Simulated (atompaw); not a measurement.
Pseudopotential generation for No

Nobelium (No, Z = 102), core [Xe] 4f14 5d10 5f13, reference valence 6s2 6p6 6d1 7s2 7p0, valence charge 11. Level asked for: PAW (atompaw) potential, PBE, scalar-relativistic, made with atompaw 4.2.0.5.

## Input file
```
No 102
GGA-PBE scalarrelativistic loggrid 2001 logderivrange -7 5 301
7 7 6 5 0 0
7 1 0
6 2 1
5 3 13
0 0 0
c
c
c
c
c
v
v
c
c
c
c
v
v
c
c
c
v
c
c
2
2.90 2.90 2.40 2.20
n
n
y
3.65
n
custom polynom gramschmidtortho sinc
3 1 troulliermartins
1.95
2.90
2.40
2.90
2.90
2.90
```

The lines that ask for output files, and the closing END, are left off the end of the input.

Hardware: 1 CPU thread, shared host.

Command:
```bash
atompaw < No.input > No.log
```

## The program's output
```
Completed calculations for No (AE)

 Exchange-correlation type: GGA, Perdew-Burke-Ernzerhof

 Radial integration grid is logarithmic
 r0 =   6.8484924E-05 h =   6.9854622E-03   n =      2001 rmax =   8.0000000E+01

 Scalar relativistic calculation

 AEatom converged in  33 iterations
   nz     = 102.00
   delta  =       3.282434166576E-15

 All Electron Orbital energies:
  n  l      occupancy      energy
  1  0      2.0000000E+00 -1.1060177E+04
  2  0      2.0000000E+00 -2.1550661E+03
  3  0      2.0000000E+00 -5.6141561E+02
  4  0      2.0000000E+00 -1.5138064E+02
  5  0      2.0000000E+00 -3.5306543E+01
  6  0      2.0000000E+00 -5.0503704E+00
  7  0      2.0000000E+00 -3.7350971E-01
  2  1      6.0000000E+00 -1.7095435E+03
  3  1      6.0000000E+00 -4.4076354E+02
  4  1      6.0000000E+00 -1.1222586E+02
  5  1      6.0000000E+00 -2.2693539E+01
  6  1      6.0000000E+00 -2.1499746E+00
  7  1      0.0000000E+00 -8.1355569E-02
  3  2      1.0000000E+01 -3.5377770E+02
  4  2      1.0000000E+01 -7.9070537E+01
  5  2      1.0000000E+01 -1.1224820E+01
  6  2      1.0000000E+00 -1.0282429E-01
  4  3      1.4000000E+01 -4.5976410E+01
  5  3      1.3000000E+01 -8.1268197E-01

 Total energy
   Total                    :   -73184.45671946012590

 ---
 Completed calculations for No (SC)

 Exchange-correlation type: GGA, Perdew-Burke-Ernzerhof

 Radial integration grid is logarithmic
 r0 =   6.8484924E-05 h =   6.9854622E-03   n =      2001 rmax =   8.0000000E+01

 Scalar relativistic calculation

 SCatom converged in   4 iterations
   nz     = 102.00
   delta  =       5.347767978130E-17

 Valence Electron Orbital energies:
  n  l      occupancy      energy
   6  0      2.0000000E+00 -5.0503704E+00
   7  0      2.0000000E+00 -3.7350971E-01
   6  1      6.0000000E+00 -2.1499746E+00
   7  1      0.0000000E+00 -8.1355569E-02
   6  2      1.0000000E+00 -1.0282429E-01

 Total energy
   Total                    :   -73184.45671946505900
   Valence                  :    -1206.53105423687953

 PAW parameters:
       lmax =            2
         rc =    2.9179897383447435
        irc =         1527
   rc_shape =    2.9179897383447435
    rc_vloc =    2.4164090684617201
    rc_core =    2.2066353276478909
   Vloc: Norm-conserving Troullier-Martins with l= 3;e=   1.0000E+00
   Projector type: polynomial pseudization + Gram-Schmidt ortho.
   Sinc^2 compensation charge shape zeroed at rc

 Number of basis functions     6
 No.   n  nodes  l      Energy         Cp coeff         Occ
  1    6    5    0   -0.5050370E+01  0.1000000E+01  0.2000000E+01
  2    7    6    0   -0.3735097E+00  0.9808724E+00  0.2000000E+01
  3    6    4    1   -0.2149975E+01  0.1000000E+01  0.6000000E+01
  4    7    5    1   -0.8135557E-01  0.6399316E+00  0.0000000E+00
  5    6    3    2   -0.1028243E+00  0.1000000E+01  0.1000000E+01
  6  999    4    2    0.3650000E+01 -0.1440982E+00  0.0000000E+00

 Eigenvalues of overlap operator (in the basis of projectors):
    1       -1.07201672E+00
    2        1.06992812E+00
    3        4.84419106E+00
    4        7.24589085E+02
    5        3.17101357E+03
    6        1.22425280E+04

The overlap operator has at least one negative eigenvalue!
It might be not positive definite...
Program is stopping.
This probably means that your projectors are too similar
or that your PAW basis is incomplete.
Advice: try to change your input parameters (f.i. : reference energies).
```

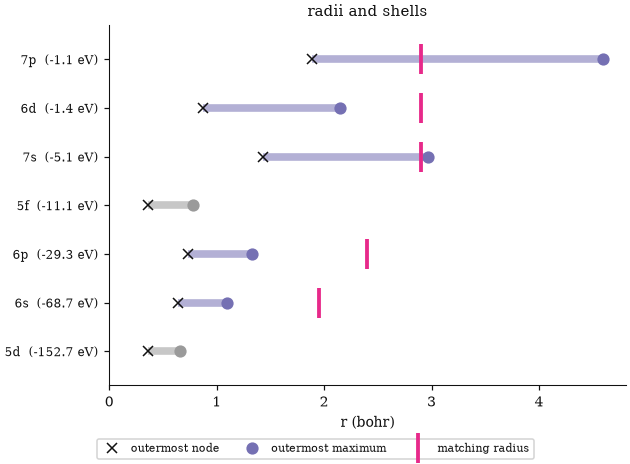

**Figure 1.** Outer shells of the all-electron reference atom: each bar runs from the outermost node (or the nucleus) to the outermost maximum of u(r); the tick is the radius chosen for the pseudo-wave. Shells without a tick have no pseudo-wave of their own. Levels, nodes and maxima are from ld1.x, scalar-relativistic.

- Radii against the shells: 6s: 1.95 bohr, outside the maximum; 6p: 2.40 bohr, outside the maximum; 7s: 2.90 bohr, between node and maximum; 6d: 2.90 bohr, outside the maximum; 7p: 2.90 bohr, between node and maximum.

## Outcome

```tsv
quantity	value
outcome	ended with an error
wall time	11 s
```

## Diagnosis

The generator stopped with the message “atompaw: The overlap operator has at least one negative eigenvalue!”. In words: the overlap operator built from these waves and projectors is not positive definite. The open f shell is frozen into the core, so the potential fits one valence alone and carries no f magnetism.
